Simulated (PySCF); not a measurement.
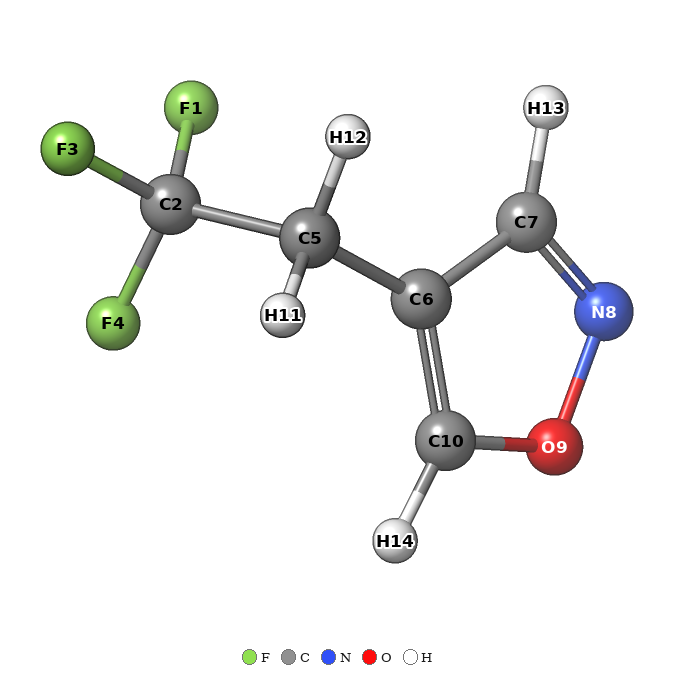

Computed geometry: GFN2-xTB optimisation. No frequency run is at hand to confirm it as a minimum. Electric field gradients from the ground-state density, B3LYP/pcJ-1 (PySCF 2.14.0), non-relativistic apart from any core potentials.

Give the largest field-gradient component, the quadrupole coupling constant and the asymmetry for 14N at N8 (Q = 20.44 mb), 17O at O9 (Q = −25.6 mb), 2H at H11 (Q = 2.86 mb), 2H at H12 (Q = 2.86 mb).

```json
{"atom": "N8", "V_zz (a.u.)": "−1.254", "e²qQ/h (MHz)": "−6.02", "η": "0.89"}
{"atom": "O9", "V_zz (a.u.)": "1.741", "e²qQ/h (MHz)": "−10.48", "η": "0.06"}
{"atom": "H11", "V_zz (a.u.)": "0.287", "e²qQ/h (MHz)": "0.193", "η": "0.03"}
{"atom": "H12", "V_zz (a.u.)": "0.286", "e²qQ/h (MHz)": "0.193", "η": "0.04"}
```

The B3LYP/pcJ-1 indirect spin-spin coupling run behind this (14 atoms in its input) needed 2.6 min of wall time on one thread (processor not recorded).
